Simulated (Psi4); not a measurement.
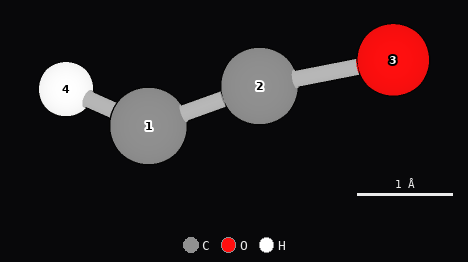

**Figure 1.** The structure (ball-and-stick view, seen at an oblique angle; atoms are numbered from 1 in the order of the input). Bond lengths as drawn: C–C 1.29 Å, C–H 1.07 Å and C–O 1.52 Å.

## Single-point calculation, with input and output: C$_{2}$HO

System: C$_{2}$HO, multiplicity 2, SMILES C#C[O].
Method: BLYP/cc-pVTZ, UKS (Psi4 1.11).

A bond length was changed on purpose from its optimised value.

**Input (c2ho.py)**
```python
import psi4

psi4.set_memory('1600 MB')
psi4.set_num_threads(1)
psi4.set_output_file('output.dat', False)

mol = psi4.geometry("""
0 2
C     -0.780455     0.430375    -0.590124
C      0.124345    -0.183625     0.090076
O      1.068800    -1.106500     0.836800
H     -1.011055     1.438475    -0.873924
symmetry c1
""")

options = {'basis': 'cc-pVTZ', 'reference': 'uks', 'puream': True, 'e_convergence': 1e-09, 'd_convergence': 1e-08, 'scf_type': 'pk', 'dft_radial_points': 99, 'dft_spherical_points': 590, 'maxiter': 200}
psi4.set_options(options)

energy_value, wavefunction = psi4.energy('blyp', return_wfn=True)
psi4.oeprop(wavefunction, 'QUADRUPOLE', 'WIBERG_LOWDIN_INDICES', 'LOWDIN_CHARGES')
print(f'blyp energy: {energy_value:.10f} Eh')
```

Command:
```bash
python c2ho.py
```

**Log**
```
Psi4 1.11 release

   => Loading Basis Set <=

    Name: CC-PVTZ
    Role: ORBITAL
    Keyword: BASIS

         ---------------------------------------------------------
                                   SCF
                              UKS Reference
                        1 Threads,   1525 MiB Core
         ---------------------------------------------------------

  ==> Geometry <==

    Molecular point group: c1
    Full point group: C1

    Geometry (in Angstrom), charge = 0, multiplicity = 2:

       Center              X                  Y                   Z               Mass
    ------------   -----------------  -----------------  -----------------  -----------------
         C           -0.980516709951     0.754442172734    -0.748728184145    12.000000000000
         C           -0.075716709951     0.140442172734    -0.068528184145    12.000000000000
         O            0.868738290049    -0.782432827266     0.678195815855    15.994914619570
         H           -1.211116709951     1.762542172734    -1.032528184145     1.007825032230

  Running in c1 symmetry.

  Rotational constants: A =     39.34613  B =      0.28128  C =      0.27928 [cm^-1]
  Rotational constants: A = 1179567.33841  B =   8432.58334  C =   8372.72774 [MHz]
  Nuclear repulsion =   46.166846053474181

  Charge       = 0
  Multiplicity = 2
  Electrons    = 21
  Nalpha       = 11
  Nbeta        = 10

  ==> Algorithm <==

  SCF Algorithm Type is PK.
  DIIS enabled.
  MOM disabled.
  Fractional occupation disabled.
  Guess Type is SAD.
  Energy threshold   = 1.00e-09
  Density threshold  = 1.00e-08
  Integral threshold = 1.00e-12

  ==> Primary Basis <==

  Basis Set: CC-PVTZ
    Blend: CC-PVTZ
    Number of shells: 36
    Number of basis functions: 104
    Number of Cartesian functions: 120
    Spherical Harmonics?: true
    Max angular momentum: 3

  ==> DFT Potential <==

   => LibXC <=

    Version 7.1.2

   => Composite Functional: BLYP <=

    BLYP GGA Exchange-Correlation Functional

    Deriv               =              1
    GGA                 =           TRUE
    Meta                =          FALSE

    Exchange Hybrid     =          FALSE
    MP2 Hybrid          =          FALSE

   => Exchange Functionals <=

    1.0000     XC_GGA_X_B88

   => Correlation Functionals <=

    1.0000     XC_GGA_C_LYP

   => LibXC Density Thresholds  <==

    XC_GGA_C_LYP:  1.00E-14
    XC_GGA_X_B88:  1.00E-15

   => Molecular Quadrature <=

    Radial Scheme          =       TREUTLER
    Pruning Scheme         =           NONE
    Nuclear Scheme         =       TREUTLER

    Blocking Scheme        =         OCTREE
    BS radius alpha        =              1
    Pruning alpha          =              1
    Radial Points          =             99
    Spherical Points       =            590
    Total Points           =         224092
    Total Blocks           =           1679
    Max Points             =            256
    Max Functions          =            104
    Weights Tolerance      =       1.00E-15

  ==> Integral Setup <==

  Using in-core PK algorithm.
   Calculation information:
      Number of atoms:                   4
      Number of AO shells:              36
      Number of primitives:             86
      Number of atomic orbitals:       120
      Number of basis functions:       104

      Integral cutoff                 1.00e-12
      Number of threads:                 1

  Performing in-core PK
  Using 29817060 doubles for integral storage.
  We computed 212059 shell quartets total.
  Whereas there are 222111 unique shell quartets.

  ==> DiskJK: Disk-Based J/K Matrices <==

    J tasked:                  Yes
    K tasked:                   No
    wK tasked:                  No
    Memory [MiB]:              892
    Schwarz Cutoff:          1E-12

  Cached 33.4% of DFT collocation blocks in 0.188 [GiB].

  Minimum eigenvalue in the overlap matrix is 6.1806327615E-04.
  Reciprocal condition number of the overlap matrix is 1.2328358338E-04.
    Using symmetric orthogonalization.

  ==> Pre-Iterations <==

  SCF Guess: Superposition of Atomic Densities via on-the-fly atomic UHF (no occupation information).

   -------------------------
    Irrep   Nso     Nmo
   -------------------------
     A        104     104
   -------------------------
    Total     104     104
   -------------------------

  ==> Iterations <==

                        Total Energy        Delta E     RMS |[F,P]|

   @UKS iter SAD:  -151.13875629478994   -1.51139e+02   0.00000e+00
   @UKS iter   1:  -151.62055393994322   -4.81798e-01   6.93140e-03 ADIIS/DIIS
   @UKS iter   2:  -150.49738798618972    1.12317e+00   1.39796e-02 ADIIS/DIIS
   @UKS iter   3:  -151.56565432548996   -1.06827e+00   7.87835e-03 ADIIS/DIIS
   @UKS iter   4:  -151.86327457315835   -2.97620e-01   2.00864e-03 ADIIS/DIIS
   @UKS iter   5:  -151.83440925503174    2.88653e-02   3.02448e-03 ADIIS/DIIS
   @UKS iter   6:  -151.88249939645198   -4.80901e-02   1.30716e-04 ADIIS/DIIS
   @UKS iter   7:  -151.88261348756123   -1.14091e-04   3.95996e-05 DIIS
   @UKS iter   8:  -151.88263064865339   -1.71611e-05   1.49497e-05 DIIS
   @UKS iter   9:  -151.88263481551544   -4.16686e-06   4.90943e-06 DIIS
   @UKS iter  10:  -151.88263520630716   -3.90792e-07   1.55526e-06 DIIS
   @UKS iter  11:  -151.88263525598410   -4.96769e-08   6.54959e-07 DIIS
   @UKS iter  12:  -151.88263526238146   -6.39736e-09   2.65025e-07 DIIS
   @UKS iter  13:  -151.88263526291979   -5.38336e-10   3.17700e-08 DIIS
   @UKS iter  14:  -151.88263526292690   -7.10543e-12   1.85403e-08 DIIS
   @UKS iter  15:  -151.88263526292815   -1.25056e-12   1.21500e-08 DIIS
   @UKS iter  16:  -151.88263526292911   -9.66338e-13   5.59764e-10 DIIS
  Energy and wave function converged.

  ==> Post-Iterations <==

   Electrons on quadrature grid:
      Nalpha   =   10.9999999984 ; deviation = -1.615e-09
      Nbeta    =   10.0000000025 ; deviation = 2.531e-09
      Ntotal   =   21.0000000009 ; deviation = 9.161e-10

   @Spin Contamination Metric:   9.524292297E-03
   @S^2 Expected:                7.500000000E-01
   @S^2 Observed:                7.595242923E-01
   @S   Expected:                5.000000000E-01
   @S   Observed:                5.000000000E-01

    Orbital Energies [Eh]
    ---------------------

    Alpha Occupied:

       1A    -18.871080     2A    -10.040605     3A     -9.984230
       4A     -0.903443     5A     -0.721046     6A     -0.511588
       7A     -0.430018     8A     -0.361780     9A     -0.333940
      10A     -0.279257    11A     -0.258984

    Alpha Virtual:

      12A     -0.071668    13A     -0.044063    14A     -0.039982
      15A      0.053793    16A      0.160536    17A      0.238279
      18A      0.241513    19A      0.261162    20A      0.297562
      21A      0.334787    22A      0.378750    23A      0.410748
      24A      0.456326    25A      0.496633    26A      0.531265
      27A      0.576297    28A      0.587361    29A      0.612578
      30A      0.671195    31A      0.691644    32A      0.748560
      33A      0.755020    34A      0.884723    35A      0.990753
      36A      0.998059    37A      1.108146    38A      1.139263
      39A      1.154089    40A      1.326732    41A      1.403673
      42A      1.441169    43A      1.445096    44A      1.595412
      45A      1.739955    46A      1.795473    47A      1.879784
      48A      1.920400    49A      1.967708    50A      2.097577
      51A      2.107926    52A      2.138063    53A      2.323330
      54A      2.397609    55A      2.414278    56A      2.495352
      57A      2.507168    58A      2.563615    59A      2.585098
      60A      2.636708    61A      2.696657    62A      2.781737
      63A      2.793136    64A      2.826918    65A      2.857424
      66A      2.910969    67A      2.919248    68A      2.919878
      69A      2.961791    70A      3.060228    71A      3.100992
      72A      3.249966    73A      3.337941    74A      3.456971
      75A      3.495273    76A      3.544009    77A      3.678442
      78A      3.689682    79A      3.774098    80A      3.816976
      81A      3.851884    82A      4.202133    83A      4.295524
      84A      4.413887    85A      4.679041    86A      4.848315
      87A      4.859245    88A      4.950904    89A      4.982998
      90A      4.983665    91A      5.110066    92A      5.113135
      93A      5.318172    94A      5.668592    95A      5.755020
      96A      6.031129    97A      6.042627    98A      6.064519
      99A      6.442845   100A      6.495855   101A      6.729674
     102A      7.573870   103A      9.028101   104A     13.438161

    Beta Occupied:

       1A    -18.856884     2A    -10.041172     3A     -9.978387
       4A     -0.874172     5A     -0.706139     6A     -0.505136
       7A     -0.419779     8A     -0.327242     9A     -0.321274
      10A     -0.247644

    Beta Virtual:

      11A     -0.227068    12A     -0.068903    13A     -0.031084
      14A     -0.020942    15A      0.055720    16A      0.163874
      17A      0.244265    18A      0.252056    19A      0.267111
      20A      0.297317    21A      0.344490    22A      0.383000
      23A      0.416603    24A      0.459527    25A      0.506676
      26A      0.539863    27A      0.592267    28A      0.602378
      29A      0.620497    30A      0.675336    31A      0.702740
      32A      0.752658    33A      0.765150    34A      0.886499
      35A      0.997858    36A      1.010100    37A      1.112029
      38A      1.153195    39A      1.161106    40A      1.330995
      41A      1.419108    42A      1.468332    43A      1.470963
      44A      1.603705    45A      1.769663    46A      1.802449
      47A      1.888006    48A      1.933244    49A      1.969038
      50A      2.100868    51A      2.131302    52A      2.151450
      53A      2.330825    54A      2.414082    55A      2.426698
      56A      2.505742    57A      2.516911    58A      2.583075
      59A      2.585988    60A      2.639511    61A      2.713671
      62A      2.795951    63A      2.804384    64A      2.843764
      65A      2.858122    66A      2.919619    67A      2.923687
      68A      2.925397    69A      2.963533    70A      3.075667
      71A      3.121571    72A      3.255459    73A      3.351287
      74A      3.465428    75A      3.529128    76A      3.553036
      77A      3.697757    78A      3.711741    79A      3.774521
      80A      3.824434    81A      3.859820    82A      4.208849
      83A      4.298632    84A      4.439052    85A      4.683468
      86A      4.864812    87A      4.877810    88A      4.960856
      89A      5.029162    90A      5.029692    91A      5.131714
      92A      5.142244    93A      5.324557    94A      5.708385
      95A      5.761831    96A      6.067515    97A      6.102806
      98A      6.106005    99A      6.501444   100A      6.504592
     101A      6.748631   102A      7.578726   103A      9.056467
     104A     13.445327

    Final Occupation by Irrep:
              A
    DOCC [    10 ]
    SOCC [     1 ]
    NA   [    11 ]
    NB   [    10 ]

  @UKS Final Energy:  -151.88263526292911

   => Energetics <=

    Nuclear Repulsion Energy =             46.1668460534741811
    One-Electron Energy =                -297.1009185747190031
    Two-Electron Energy =                 118.5192513916654349
    DFT Exchange-Correlation Energy =     -19.4678141333497372
    Empirical Dispersion Energy =           0.0000000000000000
    VV10 Nonlocal Energy =                  0.0000000000000000
    Total Energy =                       -151.8826352629291137

  UHF NO Occupations:
  HONO-2 :    9  A 1.9995276
  HONO-1 :   10  A 1.9963362
  HONO-0 :   11  A 1.0000000
  LUNO+0 :   12  A 0.0036638
  LUNO+1 :   13  A 0.0004724
  LUNO+2 :   14  A 0.0002653
  LUNO+3 :   15  A 0.0001663

Computation Completed

Properties will be evaluated at   0.000000,   0.000000,   0.000000 [a0]

Properties computed using the SCF density matrix

 Multipole Moments:

 ------------------------------------------------------------------------------------
     Multipole            Electronic (a.u.)      Nuclear  (a.u.)        Total (a.u.)
 ------------------------------------------------------------------------------------

 L = 1.  Multiply by 2.5417464519 to convert [e a0] to [Debye]
 Dipole X            :          0.7432491           -1.1312107           -0.3879615
 Dipole Y            :         -0.9046120            1.6485699            0.7439579
 Dipole Z            :          0.6106615           -0.9647049           -0.3540434
 Magnitude           :                                                    0.9106779

 ------------------------------------------------------------------------------------

	total time  =         19 seconds =       0.32 minutes

Properties will be evaluated at   0.000000,   0.000000,   0.000000 [a0]
OEProp: No title given, name of density matrix used for the following properties is 'SCF alpha density'

 Multipole Moments:

 ------------------------------------------------------------------------------------
     Multipole            Electronic (a.u.)      Nuclear  (a.u.)        Total (a.u.)
 ------------------------------------------------------------------------------------

 L = 1.  Multiply by 2.5417464519 to convert [e a0] to [Debye]
 Dipole X            :          0.7432491           -1.1312107           -0.3879615
 Dipole Y            :         -0.9046120            1.6485699            0.7439579
 Dipole Z            :          0.6106615           -0.9647049           -0.3540434
 Magnitude           :                                                    0.9106779

 L = 2.  Multiply by 1.3450342976 to convert [e a0^2] to [Debye ang]
 Quadrupole XX       :        -60.7445388           47.5213369          -13.2232019
 Quadrupole XY       :         41.9918832          -43.1196829           -1.1277997
 Quadrupole XZ       :        -37.3816303           37.1386631           -0.2429672
 Quadrupole YY       :        -52.4843970           41.2015387          -11.2828583
 Quadrupole YZ       :         33.0437867          -33.9679473           -0.9241606
 Quadrupole ZZ       :        -41.7376340           29.0593651          -12.6782689
 Traceless XX        :         -9.0890156            8.2605900           -0.8284256
 Traceless YY        :         -0.8288737            1.9407918            1.1119181
 Traceless ZZ        :          9.9178893          -10.2013818           -0.2834925

 ------------------------------------------------------------------------------------
  Lowdin Charges: (a.u.)
   Center  Symbol    Alpha    Beta     Spin     Total
       1     C     3.13481  2.78477  0.35004  0.08042
       2     C     3.06397  3.01068  0.05329 -0.07465
       3     O     4.26526  3.68640  0.57886  0.04835
       4     H     0.53596  0.51815  0.01781 -0.05412

  Total alpha = 11.00000, Total beta = 10.00000, Total charge = -0.00000

  Wiberg Bond Indices using Orthogonal Lowdin Orbitals:

  Total Bond Index:
  Irrep: 1 Size: 4 x 4

                 1                   2                   3                   4

    1     0.00000000000000     2.63180084592279     0.36627033538603     1.04778775893234
    2     2.63180084592279     0.00000000000000     2.08534684531939     0.21934137097048
    3     0.36627033538603     2.08534684531939     0.00000000000000     0.02946419957879
    4     1.04778775893234     0.21934137097048     0.02946419957879     0.00000000000000

  Alpha Contribution:
  Irrep: 1 Size: 4 x 4

                 1                   2                   3                   4

    1     0.00000000000000     1.44862701501394     0.12141220417585     0.53871018085834
    2     1.44862701501394     0.00000000000000     0.95673656781660     0.11922694559150
    3     0.12141220417585     0.95673656781660     0.00000000000000     0.01278318078925
    4     0.53871018085834     0.11922694559150     0.01278318078925     0.00000000000000

  Beta Contribution:
  Irrep: 1 Size: 4 x 4

                 1                   2                   3                   4

    1     0.00000000000000     1.18317383090885     0.24485813121018     0.50907757807400
    2     1.18317383090885     0.00000000000000     1.12861027750279     0.10011442537898
    3     0.24485813121018     1.12861027750279     0.00000000000000     0.01668101878954
    4     0.50907757807400     0.10011442537898     0.01668101878954     0.00000000000000

  Atomic Valences:

 #  #
 Irrep: 1
      1:    4.045858940241166
      2:    4.936489062212662
      3:    2.481081380284210
      4:    1.296593329481611
```

**Standard output**
```
blyp energy: -151.8826352629 Eh
```

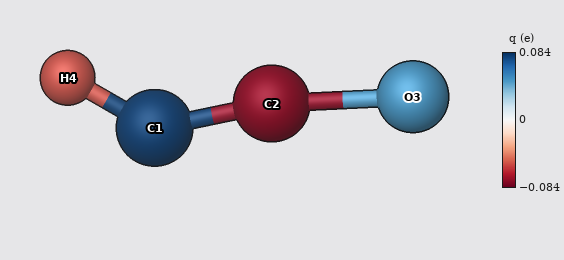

**Figure 2.** Löwdin charges, as the colour of each atom (ball-and-stick view, seen at a tilt; atoms are numbered from 1 in the order of the input). By element: C −0.07 to +0.08, O +0.05 and H −0.05 e.

**Key numbers**

| quantity | value |
| --- | --- |
| outcome | converged |
| total energy | −151.882635 hartree |
| basis functions | 104 |
| ⟨S²⟩ | 0.760 |
| dipole moment | 2.31 D |
| hardware | 1 thread of Intel Xeon (Sapphire Rapids), 64 GiB of memory available, shared host |
| wall time | 20 s |
| peak memory | 0.66 GiB |
